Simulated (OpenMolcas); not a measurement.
Multiconfigurational calculation for Pa⁴⁺ complex

Pa⁴⁺ with 6 ligands (Cl and F; tetragonal octahedron, 2.66 Å), neutralised by 6 outer point charges of +0.33 e, whose field is part of the energies. Computed at this level: state-averaged SS-CASPT2, IPEA shift 0.25, imaginary shift 0.1 hartree, closed shells 6s 6p of the metal and the valence shells of the ligands correlated, active space 1 electron in the shell 5f, basis ANO-RCC-VDZP on the metal and ANO-RCC-VDZP on the ligands, DKH2 scalar Hamiltonian, spin-orbit coupling by RASSI with atomic mean-field integrals (OpenMolcas).

### Input
```
&GATEWAY
Coord
7

Pa 0.0 0.0 0.0
Cl 2.660000 0.000000 0.000000
Cl 0.000000 2.660000 0.000000
Cl -2.660000 0.000000 0.000000
Cl 0.000000 -2.660000 0.000000
F 0.000000 0.000000 2.210460
F 0.000000 0.000000 -2.210460
Basis=Pa.ANO-RCC-VDZP,Cl.ANO-RCC-VDZP,F.ANO-RCC-VDZP
Group=XYZ
NoMove
AngMom=0.0 0.0 0.0
AMFI
RICD
XField
3 Angstrom 0
5.460000 0.000000 0.000000 0.333333
0.000000 5.460000 0.000000 0.333333
0.000000 0.000000 5.010460 0.333333
&SEWARD
&RASSCF
FileOrb=start.orb
Symmetry=2
Spin=2
nActEl=1 0 0
Inactive=44 45
Ras2=0 7
CIRoot=7 7 1
SDav=7
CIMx=300
Iter=150 100
PrWF=0.3
OrbListing=Nothing
MaxOrb=0
LevShft=1.0
>>> COPY $Project.JobIph JOB001
&RASSI
NrOfJobIphs=1 7
1 2 3 4 5 6 7
IphNames
JOB001
EJob
SpinOrbit
DIPRint=1.0
SOCoupling=1000.0
Subsets=2
Property=9
'ANGMOM' 1 'ANGMOM' 2 'ANGMOM' 3 'MLTPL  1' 1 'MLTPL  1' 2 'MLTPL  1' 3
'AMFI' 1 'AMFI' 2 'AMFI' 3
SOProperty=3
'ANGMOM' 1 'ANGMOM' 2 'ANGMOM' 3
>>> COPY JOB001 $Project.JobIph
&CASPT2
Multistate=7 1 2 3 4 5 6 7
NoMult
Frozen=31 30
IPEA=0.25
Imaginary=0.1
MaxIter=60
WThr=0.0 0.3 0.05
PrWF=0.5
NoMix
```

The file start.orb holds starting orbitals from an earlier step. A driver script formed the levels outside the program, from RASSI's spin-orbit matrix and the CASPT2 energies (for multi-state variants, the effective Hamiltonian), averaged over the components of each term or state. The log and the time are those of the CASPT2 step.

Launched with:
```bash
OMP_NUM_THREADS=1 MOLCAS_MEM=2457 MOLCAS_PROJECT=a pymolcas a.inp > a.log  # once for each step of the input, in one work folder
```

### Log (extracts)
```
--- CASPT2 ---
Orbital specifications:
      -----------------------

      Symmetry species                           1   2
                                                ag  au
      Frozen orbitals                           31  30
      Inactive orbitals                         13  15
      Active orbitals                            0   7
      Secondary orbitals                        48  40
      Deleted orbitals                           0   0
      Number of basis functions                 92  92
Type of calculation                        SS-CASPT2
      Fock operator                              state-specific
      IPEA shift                                 0.25
      Real shift                                 0.00
      Imaginary shift                            0.10
      The input orbitals will be transformed to quasi-canonical
Reference energy:      -29221.6477557967
      E2 (Non-variational):      -1.3107078675
      Shift correction:          -0.0019337956
      E2 (Variational):          -1.3126416631
      Total energy:          -29222.9603974599
      Residual norm:              0.0000008807
      Reference weight:           0.68034
      Contributions to the CASPT2 correlation energy
      Active & Virtual Only:          0.0000000000
      One Inactive Excited:          -0.0436022773
      Two Inactive Excited:          -1.2671055902
Reference energy:      -29221.6431599958
      E2 (Non-variational):      -1.3104527471
      Shift correction:          -0.0019314073
      E2 (Variational):          -1.3123841544
      Total energy:          -29222.9555441502
      Residual norm:              0.0000009838
      Reference weight:           0.68054
      Contributions to the CASPT2 correlation energy
      Active & Virtual Only:          0.0000000002
      One Inactive Excited:          -0.0446868074
      Two Inactive Excited:          -1.2657659399
::    CASPT2 Root  1     Total energy: -29222.96039746
::    CASPT2 Root  2     Total energy: -29222.95554415
::    CASPT2 Root  3     Total energy: -29222.95462519
::    CASPT2 Root  4     Total energy: -29222.95462514
::    CASPT2 Root  5     Total energy: -29222.94265346
::    CASPT2 Root  6     Total energy: -29222.94265352
::    CASPT2 Root  7     Total energy: -29222.92785185
```

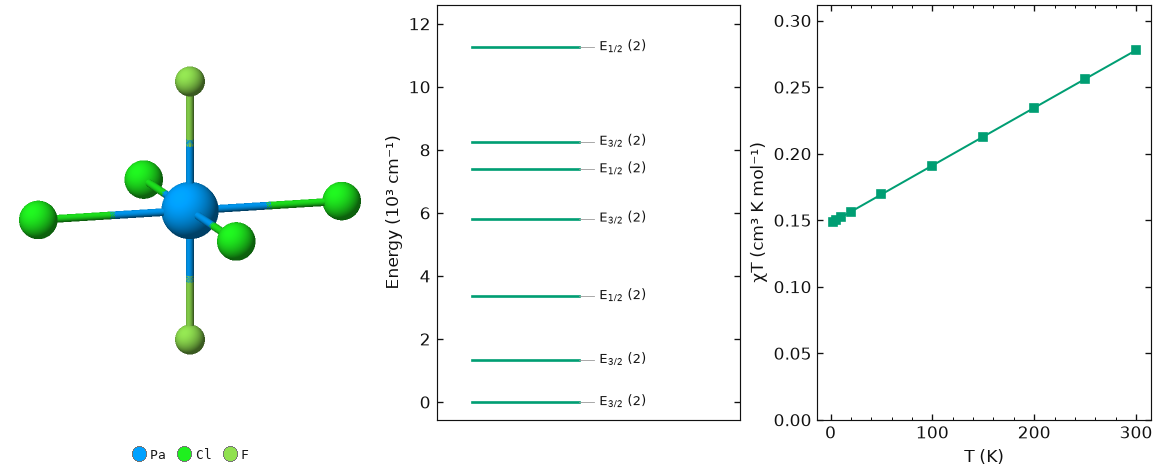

Pa⁴⁺ (5f) with 6 ligands, Cl⁻ with axial F⁻, at 2.66 Å (arrangement: tetragonal octahedron, D4h), axial distortion 0.831, neutralised by outer point charges of +0.33 e, and its levels and susceptibility. Labels give the representation in O, Td, D4 or D3 as the site allows (double group for half-integer spin) where it could be assigned and, in brackets, the degeneracy; spin-free states, where drawn, share the zero of the spin-orbit levels. Powder susceptibility by Van Vleck's formula. The ground level is E₃/₂, a Kramers doublet, 100 % from states of spin multiplicity 2, effective J = 2.57, with |mJ| = 3/2 the largest share (70 %). Its principal g values are 0.37, 1.51 and 1.51, easy-plane. The next level lies at 1,340 cm⁻¹ (E₃/₂). The lowest J multiplet spreads over 3,360 cm⁻¹. χT is 0.149 cm³ K mol⁻¹ at 2 K and 0.278 at 300 K, an effective moment of 1.49 μB.

### Results in brief

```tsv
quantity	value
outcome	converged
energy of the lowest spin-free term	−29222.96040 hartree
energy of the lowest spin-orbit level	−29222.97270 hartree
CASPT2 correlation energy	−1.3126 hartree
largest spread among components of a term	0.0 cm⁻¹
lowest reference weight	0.680
hardware	1 thread of Arm Neoverse V1, 24 GiB of memory available, shared host
wall time	37 s
peak memory	1.3 GiB
```

### Notes

Limits: covalent bonds, ligand orbitals missing from the active space; distances are set from ionic radii, not optimised.
